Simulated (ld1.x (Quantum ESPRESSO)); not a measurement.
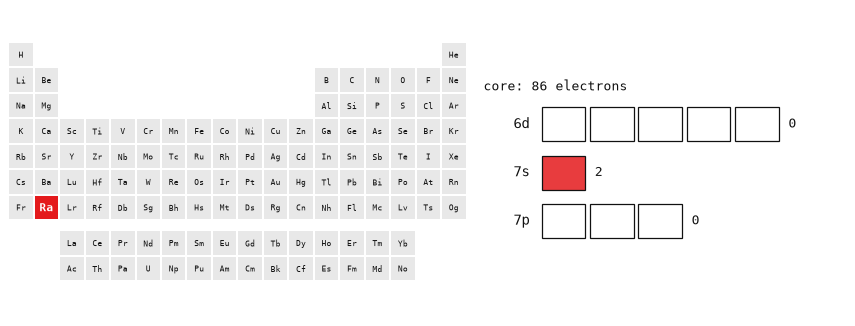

**Figure 1.** Left, the place of radium in the periodic table; right, the valence shells of the reference configuration: a box for each of the 2l + 1 orbitals, shaded by the share of the shell that is filled, with the electron count at the right.

## Run report: Ra, pseudopotential generation (part 1 of 2)

System: radium (Ra, Z = 88), core [Rn], reference valence 6d0 7s2 7p0, valence charge 2.
Method: TM potential, PBEsol, scalar-relativistic, made with ld1.x (Quantum ESPRESSO) 7.5.

Input:
```
 &input
   title='Ra', zed=88., rel=1, dft='PBESOL', iswitch=3,
   config='[Rn] 6d0 7s2 7p0',
   nld=3, rlderiv=3.35, eminld=-2.0, emaxld=5.0, deld=0.02
 /
 &inputp
   pseudotype=2, tm=.true., lloc=1,
   nlcc=.false.,
   file_pseudopw='Ra.UPF', file_wfcaegen='ae.wfc', file_wfcncgen='nc.wfc', file_beta='beta', file_chi='chi'
 /
3
7S  1  0   2.00   0.00  3.10  3.10  0.0
6D  3  2   0.00   0.00  3.10  3.10  0.0
7P  2  1   0.00   0.00  2.96  2.96  0.0
 &test
   configts(1)='6d0 7s2 7p0'
 /
```

Input of the test run:
```
 &input
   title='Ra', zed=88., rel=1, dft='PBESOL', iswitch=2,
   config='[Rn] 6d0 7s2 7p0'
 /
 &test
   file_pseudo='Ra.UPF', nconf=8,
   configts(1)='6d0 7s2 7p0',
   configts(2)='6d0 7s1 7p0',
   configts(3)='6d0 7s1.5 7p0',
   configts(4)='6d0 7s1 7p1',
   configts(5)='6d1 7s0 7p0',
   configts(6)='6d1 7s1 7p0',
   configts(7)='6d0 7s0 7p1',
   configts(8)='6d0.5 7s1.5 7p0'
 /
```

Hardware: 1 CPU thread, shared host.

Command:
```bash
ld1.x < Ra.in > Ra.out
```

Log:
```
     Program LD1 v.7.5
     --------------------------- All-electron run ----------------------------

     Ra
     scalar relativistic calculation

     atomic number is 88.00
     dft =PBESOL   lsd =0 sic =0 latt =0  beta=0.20 tr2=1.0E-14
     Exchange-correlation= PBESOL
                           (   1   4  10   8   0   0   0)
     mesh =1287 r(mesh) =  99.25211 a.u. xmin = -7.00 dx = 0.01250
     1 Ry =  13.60569312 eV, c = 137.03599908

     n l     nl                  e(Ry)          e(Ha)          e(eV)
     1 0     1S 1( 2.00)     -7659.2746     -3829.6373   -104209.7403
     2 0     2S 1( 2.00)     -1407.6136      -703.8068    -19151.5584
     2 1     2P 1( 6.00)     -1185.5878      -592.7939    -16130.7441
     3 0     3S 1( 2.00)      -349.1505      -174.5752     -4750.4345
     3 1     3P 1( 6.00)      -286.8122      -143.4061     -3902.2786
     4 0     4S 1( 2.00)       -85.6318       -42.8159     -1165.0796
     4 1     4P 1( 6.00)       -65.2441       -32.6221      -887.6912
     3 2     3D 1(10.00)      -229.1343      -114.5671     -3117.5306
     5 0     5S 1( 2.00)       -17.8189        -8.9094      -242.4384
     5 1     5P 1( 6.00)       -11.7275        -5.8638      -159.5611
     4 2     4D 1(10.00)       -43.5186       -21.7593      -592.1010
     6 0     6S 1( 2.00)        -2.5746        -1.2873       -35.0286
     5 2     5D 1(10.00)        -5.0848        -2.5424       -69.1820
     4 3     4F 1(14.00)       -20.0312       -10.0156      -272.5387
     6 1     6P 1( 6.00)        -1.2203        -0.6102       -16.6037
     6 2     6D 1( 0.00)        -0.0975        -0.0488        -1.3268
     7 0     7S 1( 2.00)        -0.2430        -0.1215        -3.3069
     7 1     7P 1( 0.00)        -0.0727        -0.0364        -0.9892

     final scf error:  7.4E-15 reached in  33 iterations

     Etot =  -49936.012039 Ry,  -24968.006020 Ha, -679414.055595 eV

     Ekin =   57774.085572 Ry,   28887.042786 Ha,  786056.478759 eV
     Encl = -125653.268244 Ry,  -62826.634122 Ha,-1709599.807635 eV
     Eh   =   18803.162542 Ry,    9401.581271 Ha,  255830.059285 eV
     Exc  =    -859.991909 Ry,    -429.995955 Ha,  -11700.786005 eV

     normalization and overlap integrals

     s(1S/1S) =  1.000000  <r> =   0.0146  <r2> =    0.0003  r(max) =   0.0087
     s(2S/2S) =  1.000000  <r> =   0.0612  <r2> =    0.0044  r(max) =   0.0516
     s(2P/2P) =  1.000000  <r> =   0.0564  <r2> =    0.0039  r(max) =   0.0438
     s(3S/3S) =  1.000000  <r> =   0.1578  <r2> =    0.0285  r(max) =   0.1455
     s(3P/3P) =  1.000000  <r> =   0.1611  <r2> =    0.0301  r(max) =   0.1474
     s(4S/4S) =  1.000000  <r> =   0.3439  <r2> =    0.1334  r(max) =   0.3239
     s(4P/4P) =  1.000000  <r> =   0.3688  <r2> =    0.1544  r(max) =   0.3448
     s(3D/3D) =  1.000000  <r> =   0.1463  <r2> =    0.0250  r(max) =   0.1207
     s(5S/5S) =  1.000000  <r> =   0.7313  <r2> =    0.5978  r(max) =   0.6857
     s(5P/5P) =  1.000000  <r> =   0.8256  <r2> =    0.7654  r(max) =   0.7673
     s(4D/4D) =  1.000000  <r> =   0.3843  <r2> =    0.1701  r(max) =   0.3491
     s(6S/6S) =  1.000000  <r> =   1.6727  <r2> =    3.1305  r(max) =   1.5071
     s(5D/5D) =  1.000000  <r> =   0.9960  <r2> =    1.1303  r(max) =   0.8804
     s(4F/4F) =  1.000000  <r> =   0.3877  <r2> =    0.1772  r(max) =   0.3081
     s(6P/6P) =  1.000000  <r> =   2.0955  <r2> =    4.9614  r(max) =   1.8407
     s(6D/6D) =  1.000000  <r> =   4.2619  <r2> =   22.0464  r(max) =   3.0349
     s(7S/7S) =  1.000000  <r> =   4.7102  <r2> =   25.0424  r(max) =   4.0966
     s(7P/7P) =  1.000000  <r> =   6.8354  <r2> =   53.4069  r(max) =   5.6699

     ------------------------ End of All-electron run ------------------------

     --------------------- Generating NC pseudopotential ---------------------

      Generating local pot.: lloc=1, matching radius rcloc =   2.9600

      Wfc   7S  rcut= 3.073  Using Troullier-Martins method

      Wfc   6D  rcut= 3.073  Using Troullier-Martins method

     ------------------- End of pseudopotential generation -------------------

     --------------------------- All-electron run ----------------------------

     Ra
     scalar relativistic calculation

     atomic number is 88.00
     dft =PBESOL   lsd =0 sic =0 latt =0  beta=0.20 tr2=1.0E-14
     Exchange-correlation= PBESOL
                           (   1   4  10   8   0   0   0)
     mesh =1287 r(mesh) =  99.25211 a.u. xmin = -7.00 dx = 0.01250
     1 Ry =  13.60569312 eV, c = 137.03599908

     n l     nl                  e(Ry)          e(Ha)          e(eV)
     1 0     1S 1( 2.00)     -7659.2746     -3829.6373   -104209.7403
     2 0     2S 1( 2.00)     -1407.6136      -703.8068    -19151.5584
     2 1     2P 1( 6.00)     -1185.5878      -592.7939    -16130.7441
     3 0     3S 1( 2.00)      -349.1505      -174.5752     -4750.4345
     3 1     3P 1( 6.00)      -286.8122      -143.4061     -3902.2786
     4 0     4S 1( 2.00)       -85.6318       -42.8159     -1165.0796
     4 1     4P 1( 6.00)       -65.2441       -32.6221      -887.6912
     3 2     3D 1(10.00)      -229.1343      -114.5671     -3117.5306
     5 0     5S 1( 2.00)       -17.8189        -8.9094      -242.4384
     5 1     5P 1( 6.00)       -11.7275        -5.8638      -159.5611
     4 2     4D 1(10.00)       -43.5186       -21.7593      -592.1010
     6 0     6S 1( 2.00)        -2.5746        -1.2873       -35.0286
     5 2     5D 1(10.00)        -5.0848        -2.5424       -69.1820
     4 3     4F 1(14.00)       -20.0312       -10.0156      -272.5387
     6 1     6P 1( 6.00)        -1.2203        -0.6102       -16.6037
     6 2     6D 1( 0.00)        -0.0975        -0.0488        -1.3268
     7 0     7S 1( 2.00)        -0.2430        -0.1215        -3.3069
     7 1     7P 1( 0.00)        -0.0727        -0.0364        -0.9892

     final scf error:  7.4E-15 reached in  33 iterations

     Etot =  -49936.012039 Ry,  -24968.006020 Ha, -679414.055595 eV

     Ekin =   57774.085572 Ry,   28887.042786 Ha,  786056.478759 eV
     Encl = -125653.268244 Ry,  -62826.634122 Ha,-1709599.807635 eV
     Eh   =   18803.162542 Ry,    9401.581271 Ha,  255830.059285 eV
     Exc  =    -859.991909 Ry,    -429.995955 Ha,  -11700.786005 eV

     normalization and overlap integrals

     s(1S/1S) =  1.000000  <r> =   0.0146  <r2> =    0.0003  r(max) =   0.0087
     s(2S/2S) =  1.000000  <r> =   0.0612  <r2> =    0.0044  r(max) =   0.0516
     s(2P/2P) =  1.000000  <r> =   0.0564  <r2> =    0.0039  r(max) =   0.0438
     s(3S/3S) =  1.000000  <r> =   0.1578  <r2> =    0.0285  r(max) =   0.1455
     s(3P/3P) =  1.000000  <r> =   0.1611  <r2> =    0.0301  r(max) =   0.1474
     s(4S/4S) =  1.000000  <r> =   0.3439  <r2> =    0.1334  r(max) =   0.3239
     s(4P/4P) =  1.000000  <r> =   0.3688  <r2> =    0.1544  r(max) =   0.3448
     s(3D/3D) =  1.000000  <r> =   0.1463  <r2> =    0.0250  r(max) =   0.1207
     s(5S/5S) =  1.000000  <r> =   0.7313  <r2> =    0.5978  r(max) =   0.6857
     s(5P/5P) =  1.000000  <r> =   0.8256  <r2> =    0.7654  r(max) =   0.7673
     s(4D/4D) =  1.000000  <r> =   0.3843  <r2> =    0.1701  r(max) =   0.3491
     s(6S/6S) =  1.000000  <r> =   1.6727  <r2> =    3.1305  r(max) =   1.5071
     s(5D/5D) =  1.000000  <r> =   0.9960  <r2> =    1.1303  r(max) =   0.8804
     s(4F/4F) =  1.000000  <r> =   0.3877  <r2> =    0.1772  r(max) =   0.3081
     s(6P/6P) =  1.000000  <r> =   2.0955  <r2> =    4.9614  r(max) =   1.8407
     s(6D/6D) =  1.000000  <r> =   4.2619  <r2> =   22.0464  r(max) =   3.0349
     s(7S/7S) =  1.000000  <r> =   4.7102  <r2> =   25.0424  r(max) =   4.0966
     s(7P/7P) =  1.000000  <r> =   6.8354  <r2> =   53.4069  r(max) =   5.6699

     ------------------------ End of All-electron run ------------------------

     Computing logarithmic derivative in   3.33320
     Message from routine run_pseudo:
     Warning: convergence not achieved
     Computing logarithmic derivative in   3.33320
     Computing the partial wave expansion
     R is outside the sphere for l=    0 j= 0.00
       no projector for channel:   1
     R is outside the sphere for l=    2 j= 0.00

     ---------------------- Testing the pseudopotential ----------------------

     Ra
     scalar relativistic calculation

     atomic number is 88.00   valence charge is  2.00
     dft =PBESOL   lsd =0 sic =0 latt =0  beta=0.20 tr2=1.0E-14
     mesh =1287 r(mesh) =  99.25211 xmin = -7.00 dx = 0.01250

     n l     nl             e AE (Ry)        e PS (Ry)    De AE-PS (Ry)
     3 2     6D   1( 0.00)       -0.09752       -0.09752       -0.00000
     1 0     7S   1( 2.00)       -0.24305       -0.24305       -0.00000
     2 1     7P   1( 0.00)       -0.07270       -0.07265       -0.00005

     eps = 3.8E-11  iter =201

     Etot =  -49936.012039 Ry,  -24968.006020 Ha, -679414.055595 eV
     Etotps =    -1.119474 Ry,      -0.559737 Ha,     -15.231218 eV

     Ekin =       0.295489 Ry,       0.147745 Ha,       4.020337 eV
     Encl =       2.303679 Ry,       1.151839 Ha,      31.343146 eV
     Ehrt =       0.764708 Ry,       0.382354 Ha,      10.404380 eV
     Ecxc =      -0.444500 Ry,      -0.222250 Ha,      -6.047724 eV
     Epseu=      -4.038850 Ry,      -2.019425 Ha,     -54.951357 eV

     ---------------------- End of pseudopotential test ----------------------
```

Output of the test run (extracts):
```
     ---------------------- Testing the pseudopotential ----------------------

     Ra
     scalar relativistic calculation

     atomic number is 88.00   valence charge is  2.00
     dft =PBESOL   lsd =0 sic =0 latt =0  beta=0.20 tr2=1.0E-14
     mesh =1287 r(mesh) =  99.25211 xmin = -7.00 dx = 0.01250

     n l     nl             e AE (Ry)        e PS (Ry)    De AE-PS (Ry)
     3 2     6D   1( 0.00)       -0.09752       -0.09752       -0.00000
     1 0     7S   1( 2.00)       -0.24305       -0.24305       -0.00000
     2 1     7P   1( 0.00)       -0.07270       -0.07265       -0.00005

     eps = 1.6E-10  iter =201

     Etot =  -49936.012039 Ry,  -24968.006020 Ha, -679414.055595 eV
     Etotps =    -1.119474 Ry,      -0.559737 Ha,     -15.231218 eV

     Ekin =       0.295489 Ry,       0.147745 Ha,       4.020337 eV
     Encl =       2.303679 Ry,       1.151839 Ha,      31.343146 eV
     Ehrt =       0.764708 Ry,       0.382354 Ha,      10.404380 eV
     Ecxc =      -0.444500 Ry,      -0.222250 Ha,      -6.047724 eV
     Epseu=      -4.038850 Ry,      -2.019425 Ha,     -54.951357 eV

     ---------------------- End of pseudopotential test ----------------------

     ---------------------- Testing the pseudopotential ----------------------

     Ra
     scalar relativistic calculation

     atomic number is 88.00   valence charge is  2.00
     dft =PBESOL   lsd =0 sic =0 latt =0  beta=0.20 tr2=1.0E-14
     mesh =1287 r(mesh) =  99.25211 xmin = -7.00 dx = 0.01250

     n l     nl             e AE (Ry)        e PS (Ry)    De AE-PS (Ry)
     3 2     6D   1( 0.00)       -0.45083       -0.44226       -0.00856  !
     1 0     7S   1( 1.00)       -0.56687       -0.56607       -0.00081
     2 1     7P   1( 0.00)       -0.33915       -0.33915        0.00000

     eps = 1.5E-09  iter =201

     Etot =  -49935.609922 Ry,  -24967.804961 Ha, -679408.584502 eV
     Etotps =    -0.717127 Ry,      -0.358564 Ha,      -9.757011 eV
     dEtot_ae =       0.402118 Ry
     dEtot_ps =       0.402347 Ry,   Delta E=      -0.000229 Ry

     Ekin =       0.184286 Ry,       0.092143 Ha,       2.507345 eV
     Encl =       1.776337 Ry,       0.888169 Ha,      24.168297 eV
     Ehrt =       0.208868 Ry,       0.104434 Ha,       2.841796 eV
     Ecxc =      -0.198051 Ry,      -0.099026 Ha,      -2.694626 eV
     Epseu=      -2.688567 Ry,      -1.344284 Ha,     -36.579823 eV

     ---------------------- End of pseudopotential test ----------------------

     ---------------------- Testing the pseudopotential ----------------------

     Ra
     scalar relativistic calculation

     atomic number is 88.00   valence charge is  2.00
     dft =PBESOL   lsd =0 sic =0 latt =0  beta=0.20 tr2=1.0E-14
     mesh =1287 r(mesh) =  99.25211 xmin = -7.00 dx = 0.01250

     n l     nl             e AE (Ry)        e PS (Ry)    De AE-PS (Ry)
     3 2     6D   1( 0.00)       -0.26673       -0.26480       -0.00193
     1 0     7S   1( 1.50)       -0.40081       -0.40121        0.00040
     2 1     7P   1( 0.00)       -0.20120       -0.20120        0.00000

     eps = 4.3E-11  iter =201

     Etot =  -49935.851536 Ry,  -24967.925768 Ha, -679411.871838 eV
     Etotps =    -0.958821 Ry,      -0.479410 Ha,     -13.045420 eV
     dEtot_ae =       0.160503 Ry
     dEtot_ps =       0.160653 Ry,   Delta E=      -0.000150 Ry

     Ekin =       0.250279 Ry,       0.125140 Ha,       3.405222 eV
     Encl =       2.182151 Ry,       1.091075 Ha,      29.689671 eV
     Ehrt =       0.451481 Ry,       0.225740 Ha,       6.142706 eV
     Ecxc =      -0.321481 Ry,      -0.160741 Ha,      -4.373975 eV
     Epseu=      -3.521250 Ry,      -1.760625 Ha,     -47.909044 eV

     ---------------------- End of pseudopotential test ----------------------
```

(Continued in part 2.) Outcome of the run: generated, with a ghost state.

Cost: the calculation behind this took 4.8 s of wall time on one thread (processor not recorded).
